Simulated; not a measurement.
**Molecular dynamics of GeH3O3F (part 1 of 4)**

- system: GeH3O3F
- method: RKS B3LYP-D4/def2-SVP

It belongs to a series of runs on one base structure; here: dynamics from the start. Figures and captions count atoms from 1; the log counts them from 0 in places.

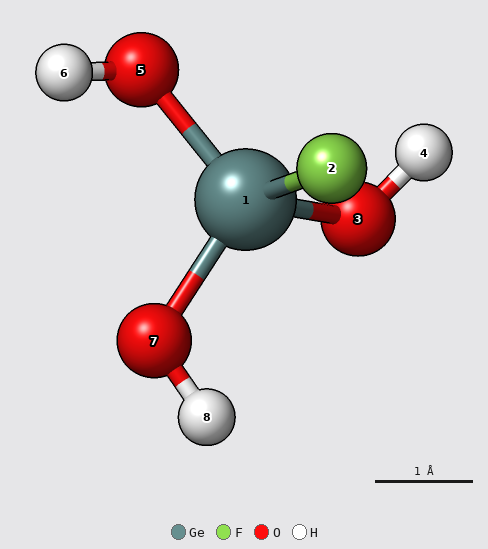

Figure 1. The starting structure (ball-and-stick view, seen at a tilt; atoms are numbered from 1 in the order of the input). Sticks mark near contacts.

Input
```yaml
crystal:
  periodic: [false, false, false]
  atoms:
    - { symbol: Ge, position_ang: [-0.119328, -0.159309, -0.074725] }
    - { symbol: F, position_ang: [0.080916, 0.018943, 1.644381] }
    - { symbol: O, position_ang: [1.428737, -0.649149, -0.736235] }
    - { symbol: H, position_ang: [2.170952, -0.122645, -0.408057] }
    - { symbol: O, position_ang: [-0.645685, 1.370918, -0.744162] }
    - { symbol: H, position_ang: [-1.590005, 1.532177, -0.610138] }
    - { symbol: O, position_ang: [-1.340572, -1.376866, -0.39013] }
    - { symbol: H, position_ang: [-1.077616, -2.26257, -0.104034] }
basis:
  gaussian: { orbitals: def2-SVP }
hamiltonian:
  xc: b3lyp
  dispersion: d4
md:
  timestep: 0.25
  n_steps: 250
  ensemble: nvt_nose_hoover
  temperature: 500.0
  initial_velocities: maxwell_boltzmann
  seed: 930437
  nose_hoover: { tau: 20.0, chain_length: 3 }
```

Launch command:
```bash
dft run input.yaml --threads 4 --pin off --max-ram 5120MiB --backend cpu --events-out ev --progress --plain --runs-dir out
```

Output
```
Engine: dft, aarch64-unknown-linux-gnu
Functional definition: B3LYP
  parameter a0 = 0.2
  parameter ax = 0.72
  parameter ac = 0.81
  exchange = (1 - a0 - ax)*slater_x + ax*b88_x + a0*exact_x
  correlation = (1 - ac)*vwn_rpa_c + ac*lyp_c
1053 factors; integrals over basis functions are off by at most 3.4e-4 eV
mean field evaluation 1: about -65402.2526 eV, gradient 8.8e1 eV
mean field evaluation 2: about -65380.2712 eV, gradient 1.4e2 eV
mean field evaluation 4: about -65414.9845 eV, gradient 6.4e0 eV
mean field evaluation 8: about -65415.0611 eV, gradient 4.6e-2 eV
mean field -65415.06105518 eV, -2403.9591538568 hartree, gradient 6.8e-5 eV, S^2 0.000000; 0 other end points of the search recorded, 0 dependent functions left out
the calculation of the forces begins
reference -65415.06125664 eV, -2403.9591612604 hartree; 34, 34 occupied and 69, 69 virtual orbitals, 1053 factors
md step     0: t =     0.00 fs  T =   500.0 K  F+E_penalty+E_count = -65415.30188884 eV  E_kin = 0.387780 eV  conserved = -65414.91410884 eV  (24 SCF iters)
these checks for a lower state are left out or cut short: starts, cluster_reference, orbital_swaps, neighbouring_geometries, increment
1053 factors; integrals over basis functions are off by at most 3.3e-4 eV
mean field evaluation 16: about -65415.0420 eV, gradient 1.4e-3 eV
mean field -65415.05844605 eV, -2403.9590579731 hartree, gradient 7.8e-5 eV, S^2 0.000000; 0 other end points of the search recorded, 0 dependent functions left out
the calculation of the forces begins
reference -65415.05864742 eV, -2403.9590653735 hartree; 34, 34 occupied and 69, 69 virtual orbitals, 1053 factors
md step     1: t =     0.25 fs  T =   496.6 K  F+E_penalty+E_count = -65415.29923992 eV  E_kin = 0.385132 eV  conserved = -65414.91410812 eV  (27 SCF iters)
[... from here on the SCF iterations and repeated set-up lines of each step are left out, up to the last step ...]
md step     2: t =     0.50 fs  T =   486.2 K  F+E_penalty+E_count = -65415.29112868 eV  E_kin = 0.377069 eV  conserved = -65414.91406118 eV  (27 SCF iters)
md step     3: t =     0.75 fs  T =   469.9 K  F+E_penalty+E_count = -65415.27838326 eV  E_kin = 0.364419 eV  conserved = -65414.91397035 eV  (27 SCF iters)
md step     4: t =     1.00 fs  T =   449.6 K  F+E_penalty+E_count = -65415.26251276 eV  E_kin = 0.348683 eV  conserved = -65414.91384618 eV  (27 SCF iters)
md step     5: t =     1.25 fs  T =   427.9 K  F+E_penalty+E_count = -65415.24553515 eV  E_kin = 0.331866 eV  conserved = -65414.91370679 eV  (27 SCF iters)
md step     6: t =     1.50 fs  T =   407.7 K  F+E_penalty+E_count = -65415.22968844 eV  E_kin = 0.316186 eV  conserved = -65414.91357559 eV  (27 SCF iters)
md step     7: t =     1.75 fs  T =   391.6 K  F+E_penalty+E_count = -65415.21706411 eV  E_kin = 0.303712 eV  conserved = -65414.91347597 eV  (27 SCF iters)
md step     8: t =     2.00 fs  T =   381.7 K  F+E_penalty+E_count = -65415.20923826 eV  E_kin = 0.296004 eV  conserved = -65414.91342771 eV  (27 SCF iters)
md step     9: t =     2.25 fs  T =   378.9 K  F+E_penalty+E_count = -65415.20697949 eV  E_kin = 0.293825 eV  conserved = -65414.91343887 eV  (27 SCF iters)
md step    10: t =     2.50 fs  T =   383.0 K  F+E_penalty+E_count = -65415.21011806 eV  E_kin = 0.297010 eV  conserved = -65414.91350568 eV  (27 SCF iters)
md step    11: t =     2.75 fs  T =   392.6 K  F+E_penalty+E_count = -65415.21760209 eV  E_kin = 0.304523 eV  conserved = -65414.91361329 eV  (27 SCF iters)
md step    12: t =     3.00 fs  T =   405.7 K  F+E_penalty+E_count = -65415.22772428 eV  E_kin = 0.314680 eV  conserved = -65414.91374017 eV  (27 SCF iters)
md step    13: t =     3.25 fs  T =   419.7 K  F+E_penalty+E_count = -65415.23845383 eV  E_kin = 0.325473 eV  conserved = -65414.91386367 eV  (27 SCF iters)
md step    14: t =     3.50 fs  T =   431.8 K  F+E_penalty+E_count = -65415.24778906 eV  E_kin = 0.334917 eV  conserved = -65414.91396496 eV  (27 SCF iters)
md step    15: t =     3.75 fs  T =   440.1 K  F+E_penalty+E_count = -65415.25405563 eV  E_kin = 0.341346 eV  conserved = -65414.91403187 eV  (26 SCF iters)
md step    16: t =     4.00 fs  T =   443.1 K  F+E_penalty+E_count = -65415.25610513 eV  E_kin = 0.343614 eV  conserved = -65414.91405965 eV  (27 SCF iters)
md step    17: t =     4.25 fs  T =   439.9 K  F+E_penalty+E_count = -65415.25340136 eV  E_kin = 0.341179 eV  conserved = -65414.91404946 eV  (27 SCF iters)
md step    18: t =     4.50 fs  T =   430.8 K  F+E_penalty+E_count = -65415.24601061 eV  E_kin = 0.334100 eV  conserved = -65414.91400686 eV  (27 SCF iters)
md step    19: t =     4.75 fs  T =   416.4 K  F+E_penalty+E_count = -65415.23452244 eV  E_kin = 0.322956 eV  conserved = -65414.91393965 eV  (27 SCF iters)
md step    20: t =     5.00 fs  T =   398.1 K  F+E_penalty+E_count = -65415.21993126 eV  E_kin = 0.308732 eV  conserved = -65414.91385642 eV  (27 SCF iters)
md step    21: t =     5.25 fs  T =   377.4 K  F+E_penalty+E_count = -65415.20350145 eV  E_kin = 0.292683 eV  conserved = -65414.91376557 eV  (27 SCF iters)
md step    22: t =     5.50 fs  T =   356.1 K  F+E_penalty+E_count = -65415.18663124 eV  E_kin = 0.276199 eV  conserved = -65414.91367547 eV  (28 SCF iters)
md step    23: t =     5.75 fs  T =   336.1 K  F+E_penalty+E_count = -65415.17072059 eV  E_kin = 0.260676 eV  conserved = -65414.91359350 eV  (27 SCF iters)
md step    24: t =     6.00 fs  T =   319.0 K  F+E_penalty+E_count = -65415.15704880 eV  E_kin = 0.247387 eV  conserved = -65414.91352657 eV  (27 SCF iters)
md step    25: t =     6.25 fs  T =   306.1 K  F+E_penalty+E_count = -65415.14666218 eV  E_kin = 0.237377 eV  conserved = -65414.91348068 eV  (27 SCF iters)
md step    26: t =     6.50 fs  T =   298.3 K  F+E_penalty+E_count = -65415.14027679 eV  E_kin = 0.231360 eV  conserved = -65414.91346060 eV  (23 SCF iters)
md step    27: t =     6.75 fs  T =   296.1 K  F+E_penalty+E_count = -65415.13820273 eV  E_kin = 0.229651 eV  conserved = -65414.91346918 eV  (23 SCF iters)
md step    28: t =     7.00 fs  T =   299.3 K  F+E_penalty+E_count = -65415.14029909 eV  E_kin = 0.232115 eV  conserved = -65414.91350698 eV  (27 SCF iters)
md step    29: t =     7.25 fs  T =   307.1 K  F+E_penalty+E_count = -65415.14596761 eV  E_kin = 0.238163 eV  conserved = -65414.91357162 eV  (27 SCF iters)
md step    30: t =     7.50 fs  T =   318.2 K  F+E_penalty+E_count = -65415.15419157 eV  E_kin = 0.246790 eV  conserved = -65414.91365783 eV  (27 SCF iters)
md step    31: t =     7.75 fs  T =   330.9 K  F+E_penalty+E_count = -65415.16362171 eV  E_kin = 0.256660 eV  conserved = -65414.91375752 eV  (27 SCF iters)
md step    32: t =     8.00 fs  T =   343.3 K  F+E_penalty+E_count = -65415.17270623 eV  E_kin = 0.266232 eV  conserved = -65414.91386049 eV  (27 SCF iters)
md step    33: t =     8.25 fs  T =   353.2 K  F+E_penalty+E_count = -65415.17985593 eV  E_kin = 0.273927 eV  conserved = -65414.91395449 eV  (27 SCF iters)
md step    34: t =     8.50 fs  T =   358.9 K  F+E_penalty+E_count = -65415.18363443 eV  E_kin = 0.278316 eV  conserved = -65414.91402719 eV  (28 SCF iters)
md step    35: t =     8.75 fs  T =   358.9 K  F+E_penalty+E_count = -65415.18295367 eV  E_kin = 0.278312 eV  conserved = -65414.91406711 eV  (27 SCF iters)
md step    36: t =     9.00 fs  T =   352.5 K  F+E_penalty+E_count = -65415.17725404 eV  E_kin = 0.273353 eV  conserved = -65414.91406519 eV  (27 SCF iters)
md step    37: t =     9.25 fs  T =   339.8 K  F+E_penalty+E_count = -65415.16664158 eV  E_kin = 0.263537 eV  conserved = -65414.91401705 eV  (27 SCF iters)
md step    38: t =     9.50 fs  T =   321.9 K  F+E_penalty+E_count = -65415.15194999 eV  E_kin = 0.249682 eV  conserved = -65414.91392501 eV  (26 SCF iters)
md step    39: t =     9.75 fs  T =   300.8 K  F+E_penalty+E_count = -65415.13469702 eV  E_kin = 0.233287 eV  conserved = -65414.91379932 eV  (27 SCF iters)
md step    40: t =    10.00 fs  T =   279.0 K  F+E_penalty+E_count = -65415.11691681 eV  E_kin = 0.216362 eV  conserved = -65414.91365816 eV  (27 SCF iters)
md step    41: t =    10.25 fs  T =   259.4 K  F+E_penalty+E_count = -65415.10087232 eV  E_kin = 0.201146 eV  conserved = -65414.91352511 eV  (27 SCF iters)
md step    42: t =    10.50 fs  T =   244.7 K  F+E_penalty+E_count = -65415.08868686 eV  E_kin = 0.189747 eV  conserved = -65414.91342452 eV  (24 SCF iters)
md step    43: t =    10.75 fs  T =   236.9 K  F+E_penalty+E_count = -65415.08196580 eV  E_kin = 0.183764 eV  conserved = -65414.91337573 eV  (23 SCF iters)
md step    44: t =    11.00 fs  T =   237.2 K  F+E_penalty+E_count = -65415.08149655 eV  E_kin = 0.183996 eV  conserved = -65414.91338791 eV  (23 SCF iters)
md step    45: t =    11.25 fs  T =   245.4 K  F+E_penalty+E_count = -65415.08710407 eV  E_kin = 0.190295 eV  conserved = -65414.91345763 eV  (23 SCF iters)
md step    46: t =    11.50 fs  T =   260.0 K  F+E_penalty+E_count = -65415.09769932 eV  E_kin = 0.201613 eV  conserved = -65414.91356995 eV  (27 SCF iters)
md step    47: t =    11.75 fs  T =   278.8 K  F+E_penalty+E_count = -65415.11150389 eV  E_kin = 0.216212 eV  conserved = -65414.91370289 eV  (27 SCF iters)
md step    48: t =    12.00 fs  T =   299.1 K  F+E_penalty+E_count = -65415.12638669 eV  E_kin = 0.231998 eV  conserved = -65414.91383302 eV  (27 SCF iters)
md step    49: t =    12.25 fs  T =   318.3 K  F+E_penalty+E_count = -65415.14022705 eV  E_kin = 0.246873 eV  conserved = -65414.91394078 eV  (27 SCF iters)
md step    50: t =    12.50 fs  T =   334.0 K  F+E_penalty+E_count = -65415.15122588 eV  E_kin = 0.259044 eV  conserved = -65414.91401323 eV  (27 SCF iters)
md step    51: t =    12.75 fs  T =   344.6 K  F+E_penalty+E_count = -65415.15811699 eV  E_kin = 0.267235 eV  conserved = -65414.91404505 eV  (26 SCF iters)
md step    52: t =    13.00 fs  T =   349.2 K  F+E_penalty+E_count = -65415.16026380 eV  E_kin = 0.270788 eV  conserved = -65414.91403732 eV  (27 SCF iters)
md step    53: t =    13.25 fs  T =   347.7 K  F+E_penalty+E_count = -65415.15765572 eV  E_kin = 0.269663 eV  conserved = -65414.91399557 eV  (27 SCF iters)
md step    54: t =    13.50 fs  T =   340.9 K  F+E_penalty+E_count = -65415.15083188 eV  E_kin = 0.264367 eV  conserved = -65414.91392777 eV  (27 SCF iters)
md step    55: t =    13.75 fs  T =   329.9 K  F+E_penalty+E_count = -65415.14076260 eV  E_kin = 0.255843 eV  conserved = -65414.91384279 eV  (27 SCF iters)
md step    56: t =    14.00 fs  T =   316.3 K  F+E_penalty+E_count = -65415.12871227 eV  E_kin = 0.245331 eV  conserved = -65414.91374936 eV  (27 SCF iters)
md step    57: t =    14.25 fs  T =   302.0 K  F+E_penalty+E_count = -65415.11609961 eV  E_kin = 0.234232 eV  conserved = -65414.91365612 eV  (27 SCF iters)
md step    58: t =    14.50 fs  T =   288.8 K  F+E_penalty+E_count = -65415.10436132 eV  E_kin = 0.223977 eV  conserved = -65414.91357079 eV  (26 SCF iters)
md step    59: t =    14.75 fs  T =   278.4 K  F+E_penalty+E_count = -65415.09482480 eV  E_kin = 0.215892 eV  conserved = -65414.91350058 eV  (27 SCF iters)
md step    60: t =    15.00 fs  T =   272.2 K  F+E_penalty+E_count = -65415.08858984 eV  E_kin = 0.211087 eV  conserved = -65414.91345179 eV  (27 SCF iters)
md step    61: t =    15.25 fs  T =   271.2 K  F+E_penalty+E_count = -65415.08642488 eV  E_kin = 0.210349 eV  conserved = -65414.91342955 eV  (27 SCF iters)
md step    62: t =    15.50 fs  T =   276.0 K  F+E_penalty+E_count = -65415.08868333 eV  E_kin = 0.214057 eV  conserved = -65414.91343716 eV  (27 SCF iters)
md step    63: t =    15.75 fs  T =   286.4 K  F+E_penalty+E_count = -65415.09524967 eV  E_kin = 0.222125 eV  conserved = -65414.91347551 eV  (27 SCF iters)
md step    64: t =    16.00 fs  T =   301.7 K  F+E_penalty+E_count = -65415.10552404 eV  E_kin = 0.233987 eV  conserved = -65414.91354264 eV  (27 SCF iters)
md step    65: t =    16.25 fs  T =   320.6 K  F+E_penalty+E_count = -65415.11845284 eV  E_kin = 0.248619 eV  conserved = -65414.91363349 eV  (27 SCF iters)
md step    66: t =    16.50 fs  T =   341.2 K  F+E_penalty+E_count = -65415.13260860 eV  E_kin = 0.264622 eV  conserved = -65414.91373994 eV  (27 SCF iters)
md step    67: t =    16.75 fs  T =   361.5 K  F+E_penalty+E_count = -65415.14631846 eV  E_kin = 0.280338 eV  conserved = -65414.91385153 eV  (27 SCF iters)
md step    68: t =    17.00 fs  T =   379.1 K  F+E_penalty+E_count = -65415.15783349 eV  E_kin = 0.294025 eV  conserved = -65414.91395525 eV  (27 SCF iters)
md step    69: t =    17.25 fs  T =   392.0 K  F+E_penalty+E_count = -65415.16553117 eV  E_kin = 0.304052 eV  conserved = -65414.91403760 eV  (27 SCF iters)
md step    70: t =    17.50 fs  T =   398.6 K  F+E_penalty+E_count = -65415.16813140 eV  E_kin = 0.309117 eV  conserved = -65414.91408532 eV  (27 SCF iters)
md step    71: t =    17.75 fs  T =   397.7 K  F+E_penalty+E_count = -65415.16490553 eV  E_kin = 0.308459 eV  conserved = -65414.91408747 eV  (27 SCF iters)
md step    72: t =    18.00 fs  T =   389.4 K  F+E_penalty+E_count = -65415.15584697 eV  E_kin = 0.302031 eV  conserved = -65414.91403792 eV  (27 SCF iters)
md step    73: t =    18.25 fs  T =   374.7 K  F+E_penalty+E_count = -65415.14176504 eV  E_kin = 0.290594 eV  conserved = -65414.91393770 eV  (27 SCF iters)
md step    74: t =    18.50 fs  T =   355.5 K  F+E_penalty+E_count = -65415.12426370 eV  E_kin = 0.275706 eV  conserved = -65414.91379719 eV  (27 SCF iters)
md step    75: t =    18.75 fs  T =   334.7 K  F+E_penalty+E_count = -65415.10557515 eV  E_kin = 0.259557 eV  conserved = -65414.91363642 eV  (27 SCF iters)
md step    76: t =    19.00 fs  T =   315.5 K  F+E_penalty+E_count = -65415.08824634 eV  E_kin = 0.244666 eV  conserved = -65414.91348245 eV  (27 SCF iters)
md step    77: t =    19.25 fs  T =   301.0 K  F+E_penalty+E_count = -65415.07471711 eV  E_kin = 0.233464 eV  conserved = -65414.91336398 eV  (27 SCF iters)
md step    78: t =    19.50 fs  T =   293.8 K  F+E_penalty+E_count = -65415.06687257 eV  E_kin = 0.227853 eV  conserved = -65414.91330472 eV  (28 SCF iters)
md step    79: t =    19.75 fs  T =   295.1 K  F+E_penalty+E_count = -65415.06567504 eV  E_kin = 0.228842 eV  conserved = -65414.91331587 eV  (23 SCF iters)
md step    80: t =    20.00 fs  T =   304.7 K  F+E_penalty+E_count = -65415.07097846 eV  E_kin = 0.236350 eV  conserved = -65414.91339427 eV  (27 SCF iters)
md step    81: t =    20.25 fs  T =   321.4 K  F+E_penalty+E_count = -65415.08157157 eV  E_kin = 0.249243 eV  conserved = -65414.91352215 eV  (28 SCF iters)
md step    82: t =    20.50 fs  T =   342.4 K  F+E_penalty+E_count = -65415.09543833 eV  E_kin = 0.265577 eV  conserved = -65414.91367292 eV  (27 SCF iters)
md step    83: t =    20.75 fs  T =   364.9 K  F+E_penalty+E_count = -65415.11015675 eV  E_kin = 0.282984 eV  conserved = -65414.91381905 eV  (27 SCF iters)
md step    84: t =    21.00 fs  T =   385.6 K  F+E_penalty+E_count = -65415.12332757 eV  E_kin = 0.299085 eV  conserved = -65414.91393728 eV  (27 SCF iters)
md step    85: t =    21.25 fs  T =   402.1 K  F+E_penalty+E_count = -65415.13294031 eV  E_kin = 0.311861 eV  conserved = -65414.91401327 eV  (27 SCF iters)
md step    86: t =    21.50 fs  T =   412.5 K  F+E_penalty+E_count = -65415.13761406 eV  E_kin = 0.319893 eV  conserved = -65414.91404176 eV  (27 SCF iters)
md step    87: t =    21.75 fs  T =   415.8 K  F+E_penalty+E_count = -65415.13670022 eV  E_kin = 0.322473 eV  conserved = -65414.91402505 eV  (27 SCF iters)
md step    88: t =    22.00 fs  T =   412.1 K  F+E_penalty+E_count = -65415.13026606 eV  E_kin = 0.319602 eV  conserved = -65414.91397049 eV  (27 SCF iters)
md step    89: t =    22.25 fs  T =   402.2 K  F+E_penalty+E_count = -65415.11899615 eV  E_kin = 0.311898 eV  conserved = -65414.91388783 eV  (27 SCF iters)
md step    90: t =    22.50 fs  T =   387.4 K  F+E_penalty+E_count = -65415.10404942 eV  E_kin = 0.300461 eV  conserved = -65414.91378716 eV  (27 SCF iters)
md step    91: t =    22.75 fs  T =   369.7 K  F+E_penalty+E_count = -65415.08690235 eV  E_kin = 0.286723 eV  conserved = -65414.91367871 eV  (27 SCF iters)
md step    92: t =    23.00 fs  T =   351.1 K  F+E_penalty+E_count = -65415.06919267 eV  E_kin = 0.272295 eV  conserved = -65414.91357124 eV  (27 SCF iters)
md step    93: t =    23.25 fs  T =   333.7 K  F+E_penalty+E_count = -65415.05257435 eV  E_kin = 0.258824 eV  conserved = -65414.91347291 eV  (27 SCF iters)
md step    94: t =    23.50 fs  T =   319.6 K  F+E_penalty+E_count = -65415.03858158 eV  E_kin = 0.247855 eV  conserved = -65414.91339132 eV  (27 SCF iters)
md step    95: t =    23.75 fs  T =   310.4 K  F+E_penalty+E_count = -65415.02850192 eV  E_kin = 0.240702 eV  conserved = -65414.91333349 eV  (27 SCF iters)
md step    96: t =    24.00 fs  T =   307.3 K  F+E_penalty+E_count = -65415.02325933 eV  E_kin = 0.238332 eV  conserved = -65414.91330531 eV  (24 SCF iters)
md step    97: t =    24.25 fs  T =   311.1 K  F+E_penalty+E_count = -65415.02331402 eV  E_kin = 0.241261 eV  conserved = -65414.91331125 eV  (23 SCF iters)
md step    98: t =    24.50 fs  T =   321.7 K  F+E_penalty+E_count = -65415.02858797 eV  E_kin = 0.249470 eV  conserved = -65414.91335325 eV  (27 SCF iters)
md step    99: t =    24.75 fs  T =   338.3 K  F+E_penalty+E_count = -65415.03843096 eV  E_kin = 0.262368 eV  conserved = -65414.91343069 eV  (27 SCF iters)
md step   100: t =    25.00 fs  T =   359.5 K  F+E_penalty+E_count = -65415.05163545 eV  E_kin = 0.278804 eV  conserved = -65414.91353745 eV  (27 SCF iters)
md step   101: t =    25.25 fs  T =   383.1 K  F+E_penalty+E_count = -65415.06651814 eV  E_kin = 0.297132 eV  conserved = -65414.91366501 eV  (27 SCF iters)
md step   102: t =    25.50 fs  T =   406.6 K  F+E_penalty+E_count = -65415.08106086 eV  E_kin = 0.315354 eV  conserved = -65414.91380086 eV  (27 SCF iters)
md step   103: t =    25.75 fs  T =   427.2 K  F+E_penalty+E_count = -65415.09311332 eV  E_kin = 0.331317 eV  conserved = -65414.91392876 eV  (27 SCF iters)
md step   104: t =    26.00 fs  T =   442.2 K  F+E_penalty+E_count = -65415.10064690 eV  E_kin = 0.342963 eV  conserved = -65414.91403122 eV  (27 SCF iters)
md step   105: t =    26.25 fs  T =   449.5 K  F+E_penalty+E_count = -65415.10203591 eV  E_kin = 0.348613 eV  conserved = -65414.91409059 eV  (27 SCF iters)
md step   106: t =    26.50 fs  T =   447.7 K  F+E_penalty+E_count = -65415.09633847 eV  E_kin = 0.347256 eV  conserved = -65414.91409170 eV  (27 SCF iters)
md step   107: t =    26.75 fs  T =   436.8 K  F+E_penalty+E_count = -65415.08353378 eV  E_kin = 0.338789 eV  conserved = -65414.91402603 eV  (27 SCF iters)
md step   108: t =    27.00 fs  T =   418.0 K  F+E_penalty+E_count = -65415.06465855 eV  E_kin = 0.324165 eV  conserved = -65414.91389462 eV  (27 SCF iters)
md step   109: t =    27.25 fs  T =   393.8 K  F+E_penalty+E_count = -65415.04178666 eV  E_kin = 0.305382 eV  conserved = -65414.91371158 eV  (27 SCF iters)
md step   110: t =    27.50 fs  T =   367.8 K  F+E_penalty+E_count = -65415.01780564 eV  E_kin = 0.285268 eV  conserved = -65414.91350448 eV  (27 SCF iters)
md step   111: t =    27.75 fs  T =   344.3 K  F+E_penalty+E_count = -65414.99598598 eV  E_kin = 0.267064 eV  conserved = -65414.91331050 eV  (27 SCF iters)
md step   112: t =    28.00 fs  T =   327.3 K  F+E_penalty+E_count = -65414.97940146 eV  E_kin = 0.253848 eV  conserved = -65414.91316851 eV  (27 SCF iters)
md step   113: t =    28.25 fs  T =   319.7 K  F+E_penalty+E_count = -65414.97032350 eV  E_kin = 0.247940 eV  conserved = -65414.91310829 eV  (27 SCF iters)
md step   114: t =    28.50 fs  T =   322.9 K  F+E_penalty+E_count = -65414.96974975 eV  E_kin = 0.250420 eV  conserved = -65414.91314201 eV  (27 SCF iters)
md step   115: t =    28.75 fs  T =   336.4 K  F+E_penalty+E_count = -65414.97720339 eV  E_kin = 0.260921 eV  conserved = -65414.91325961 eV  (27 SCF iters)
md step   116: t =    29.00 fs  T =   358.1 K  F+E_penalty+E_count = -65414.99086491 eV  E_kin = 0.277736 eV  conserved = -65414.91343302 eV  (27 SCF iters)
md step   117: t =    29.25 fs  T =   384.5 K  F+E_penalty+E_count = -65415.00798678 eV  E_kin = 0.298210 eV  conserved = -65414.91362474 eV  (27 SCF iters)
md step   118: t =    29.50 fs  T =   411.7 K  F+E_penalty+E_count = -65415.02546154 eV  E_kin = 0.319287 eV  conserved = -65414.91379872 eV  (27 SCF iters)
```

The B3LYP-D4/def2-SVP dynamics run behind this (8 atoms in its input) took 4.9 min of wall time on 4 threads of Arm Neoverse V2, with a peak memory of 0.24 GiB. The host was shared with other jobs. The program was a development build.
